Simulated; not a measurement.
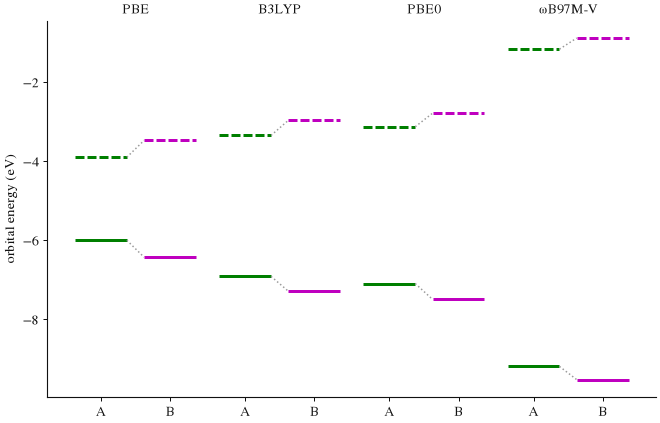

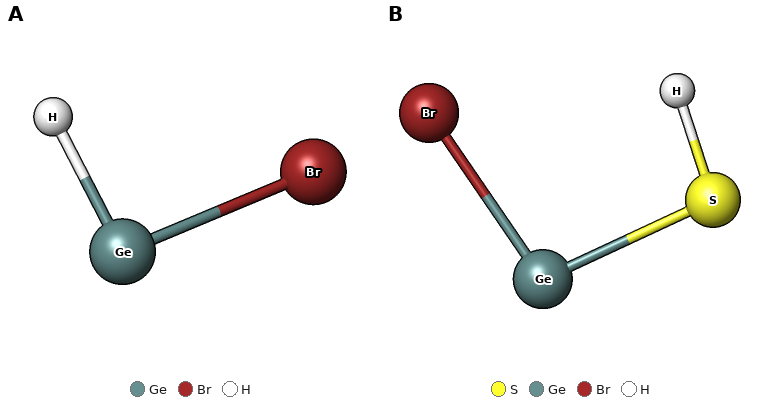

One change: A, GeHBr (SMILES [GeH][Br]), becomes B, GeHSBr (SMILES [SH][Ge][Br]). H on Ge is replaced by SH. HOMO (solid) and LUMO (dashed) computed in def2-TZVPP at PBE0-D4/def2-TZVP geometries, both minima by their frequencies, gas phase.

**What does the change do to HOMO and LUMO?**

PBE: the HOMO falls by 0.43 eV, the LUMO rises by 0.43 eV, and the separation goes from 2.10 to 2.96 eV. B3LYP: the HOMO falls by 0.38 eV, the LUMO rises by 0.38 eV, and the separation goes from 3.57 to 4.32 eV. PBE0: the HOMO falls by 0.40 eV, the LUMO rises by 0.34 eV, and the separation goes from 3.97 to 4.71 eV. ωB97M-V: the HOMO falls by 0.33 eV, the LUMO rises by 0.28 eV, and the separation goes from 8.02 to 8.64 eV.

**Do the functionals agree on the effect?**

They agree on the direction for both levels; the HOMO shift lies between −0.43 and −0.33 eV and the LUMO shift between 0.28 and 0.43 eV, while the separations themselves differ by up to 5.9 eV between functionals.
